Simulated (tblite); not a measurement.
**C$_{17}$H$_{23}$B: frequency calculation**

C$_{17}$H$_{23}$B, computed with GFN2-xTB harmonic vibrations, gas phase (tblite 0.8.0).

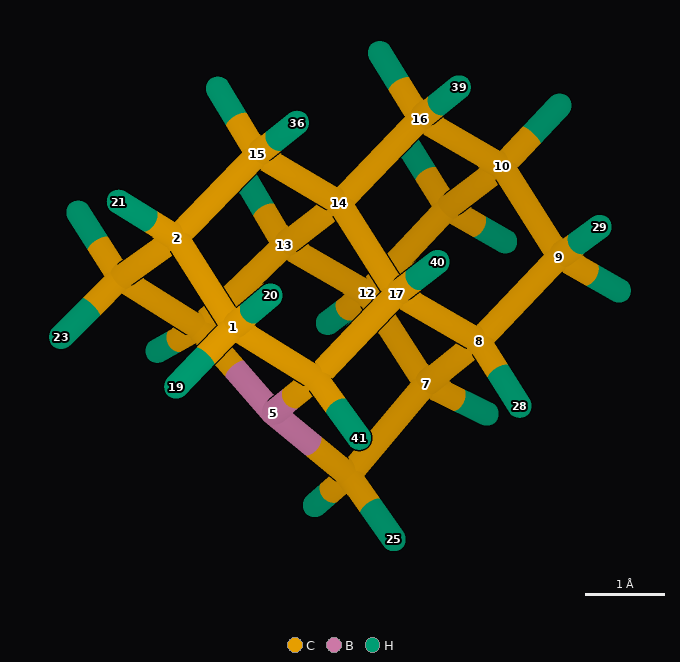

*The structure as given in the input (stick view, seen at a tilt; atoms are numbered from 1 in the order of the input).*

Bond lengths as drawn: B–C 1.56 to 1.57 Å, C–C 1.53 to 1.56 Å and C–H 1.09 to 1.10 Å.

## Input
```
{"job": {"kind": "ir", "xc": "GFN2-xTB", "basis": "xTB"}, "charge": 0, "multiplicity": 1}
C     -2.433770    -0.916617     1.245192
C     -2.338534     0.606160     1.341527
C     -2.590456     1.267211    -0.013694
C     -1.553351     0.799345    -1.036799
B     -1.405047    -0.758213    -1.141189
C     -0.468057    -1.331491    -2.253282
C      0.887812    -0.885206    -1.647524
C      1.104285    -1.510955    -0.265981
C      2.491560    -1.122465     0.247921
C      2.574738     0.398157     0.370278
C      2.336774     1.037862    -0.996591
C      0.950427     0.638791    -1.504853
C     -0.122012     1.134743    -0.527491
C      0.114241     0.497212     0.847496
C     -0.946196     0.990075     1.833956
C      1.509895     0.885778     1.349189
C      0.033009    -1.029169     0.719770
C     -1.391726    -1.455715     0.263067
H     -3.431784    -1.205933     0.906990
H     -2.282705    -1.350454     2.238289
H     -3.085981     0.966094     2.058618
H     -2.548568     2.354478     0.102407
H     -3.590868     1.011796    -0.371616
H     -1.708328     1.337937    -1.976965
H     -0.459303    -2.415823    -2.369442
H     -0.568910    -0.892750    -3.246620
H      1.696022    -1.211601    -2.314499
H      1.042396    -2.601838    -0.354293
H      2.673940    -1.585999     1.220501
H      3.258861    -1.484708    -0.441177
H      3.567008     0.681361     0.738424
H      3.101926     0.706001    -1.703104
H      2.407808     2.125433    -0.917629
H      0.777759     1.096911    -2.485614
H     -0.032863     2.224938    -0.429451
H     -0.762860     0.550805     2.818292
H     -0.872350     2.075949     1.938082
H      1.571609     1.972055     1.457423
H      1.680609     0.446270     2.335716
H      0.232491    -1.475345     1.703231
H     -1.429572    -2.549587     0.264360
```

The first line tells a small driver script what to run in tblite; the rest is the geometry in Å.

Hardware: 1 CPU thread, shared host.

Run as:
```bash
OMP_NUM_THREADS=1 python <driver script> task.json out
```

## Log
```
mode    cm-1     km/mol
  1     208.3      0.19
  2     228.7      0.00
  3     291.4      0.15
  4     295.3      0.12
  5     328.7      0.03
  6     336.8      0.05
  7     349.0      0.36
  8     354.0      0.32
  9     367.5      0.06
 10     397.7      0.04
 11     397.8      0.11
 12     412.1      0.06
 13     419.3      0.12
 14     444.0      1.46
 15     495.5      0.83
 16     538.2      1.15
 17     564.2      0.68
 18     583.9      0.66
 19     590.6      7.62
 20     635.9     19.52
 21     649.5      0.00
 22     708.1      3.54
 23     725.9     12.11
 24     774.8      7.71
 25     831.4      0.09
 26     855.0      4.43
 27     866.0      6.02
 28     873.1      4.12
 29     881.6      0.06
 30     898.1      0.65
 31     899.1      5.03
 32     900.9      0.03
 33     919.9      5.98
 34     928.1      0.38
 35     963.7      4.15
 36     965.7      0.11
 37     976.4      2.69
 38     989.4      1.68
 39    1017.4      0.57
 40    1023.3      2.43
 41    1026.2      4.34
 42    1046.6      1.09
 43    1062.7      4.54
 44    1064.6     18.35
 45    1069.8      7.08
 46    1081.1      3.63
 47    1090.9      1.91
 48    1104.6      0.27
 49    1106.9      0.15
 50    1116.9      3.41
 51    1122.9      0.97
 52    1123.5      0.01
 53    1124.9     36.36
 54    1144.0      6.86
 55    1147.1      2.83
 56    1156.8      4.49
 57    1162.7      2.97
 58    1174.7      2.37
 59    1176.6      0.10
 60    1183.5      9.15
 61    1188.9      4.67
 62    1197.9      8.42
 63    1202.7     20.82
 64    1231.8      0.81
 65    1234.1     14.97
 66    1261.8      2.82
 67    1262.7      2.94
 68    1278.2      0.56
 69    1278.7      4.24
 70    1297.2     11.83
 71    1308.2      1.00
 72    1315.2      6.49
 73    1317.7      1.03
 74    1324.6      1.13
 75    1324.9      0.27
 76    1328.1      1.70
 77    1335.4      6.84
 78    1341.4      9.79
 79    1341.8      1.33
 80    1345.0      2.99
 81    1347.8      1.23
 82    1348.3      6.19
 83    1355.7      0.21
 84    1361.3      0.03
 85    1362.6      0.02
 86    1367.1      2.51
 87    1374.5      0.12
 88    1488.8      0.05
 89    1492.1      0.37
 90    1492.4      0.61
 91    1494.2      0.53
 92    1505.0      1.38
 93    1507.5      0.24
 94    1510.3      1.12
 95    2881.7     44.00
 96    2883.9     47.82
 97    2891.3     53.46
 98    2910.2     71.79
 99    2914.8     51.79
100    2915.8     29.88
101    2921.9     71.57
102    2929.1     72.33
103    2929.7     73.94
104    2938.2     60.57
105    2941.2     31.92
106    2945.5      0.64
107    2949.2     65.39
108    2954.2    111.79
109    2956.6     76.43
110    2962.2      0.42
111    2967.9     47.31
112    2969.4    173.63
113    2971.1    167.68
114    2972.4     85.06
115    2973.7     52.65
116    2978.4    119.95
117    2994.8     82.58
```

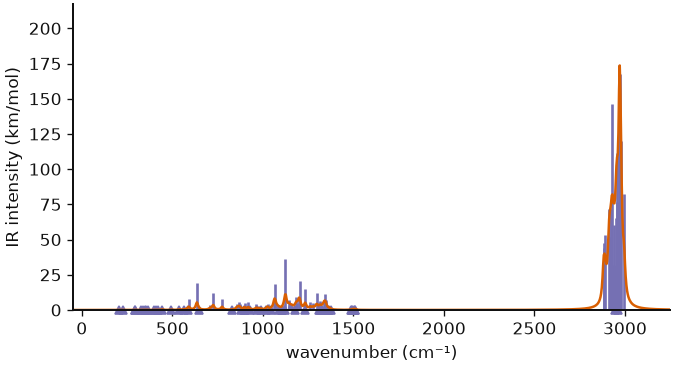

*Harmonic infrared spectrum, unscaled: sticks (degenerate modes added up, dark ones marked on the axis) with a Lorentzian envelope of 16 cm⁻¹ full width, scaled to the tallest stick.*

117 modes from 208 to 2995 cm⁻¹, none imaginary. The strongest line is at 2969 cm⁻¹ (174 km/mol).

## Summary

```csv
quantity,value
outcome,converged
total energy,−1346.4223 eV
zero-point energy,230.9480 kcal/mol
wall time,5.1 s
peak memory,0.16 GiB
```

Hardware used: one thread of Arm Neoverse V1. The machine was shared with other jobs.
